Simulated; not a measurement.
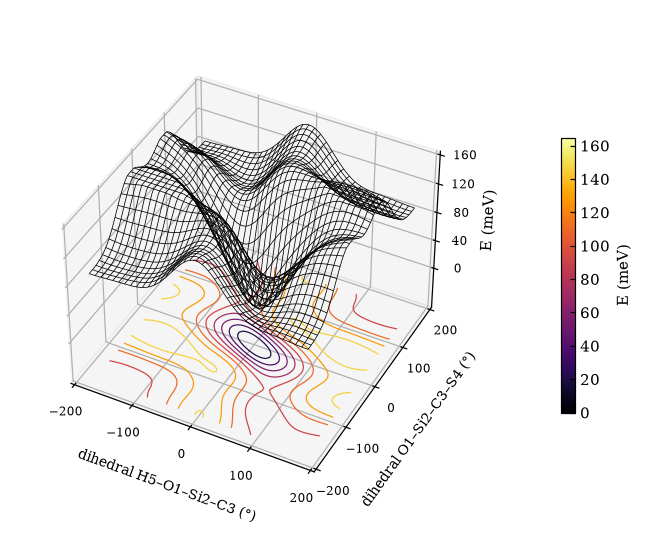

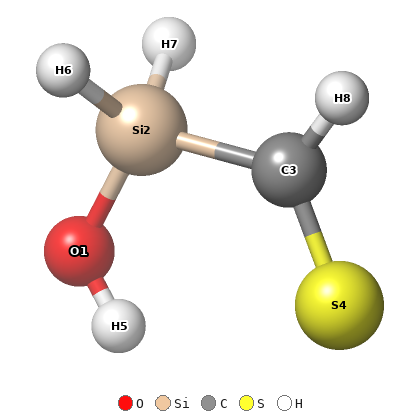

Energy landscape of CH₄OSSi, SMILES O[SiH2]C=S. Coordinates scanned: (1) dihedral H5–O1–Si2–C3; (2) dihedral O1–Si2–C3–S4. Nothing is relaxed (all other coordinates rigid). The grid has 18 × 18 points. Points are written as (first, second). All energies are given in meV relative to the lowest grid point. Level of theory: RHF/def2-TZVP.

The picture shows a relief with its contours projected below, any walls above the top of the colour scale cut off. Between grid points the surface is interpolated. The second picture is the structure at the lowest point.

### Summarise what can be read from the map.

The lowest grid point is at (0°, 0°). There are further wells near (80°, −120°) (90 meV above the lowest at that grid point); (−80°, 120°) (90 meV above the lowest at that grid point). The highest grid point, (140°, 60°), lies 173 meV above the lowest. On the interpolated surface the easiest way out of the lowest well to the well at about (80°, −130°) passes a barrier of about 99.4 meV. Round the minimum the valley is strongly tilted: raising dihedral H5–O1–Si2–C3 shifts the best value of dihedral O1–Si2–C3–S4 downwards (coupling k₁₂/√(k₁₁k₂₂) about 0.6).

Time for the 324 points that were run: 23 min on 1 thread of Arm Neoverse V2, on a shared host.
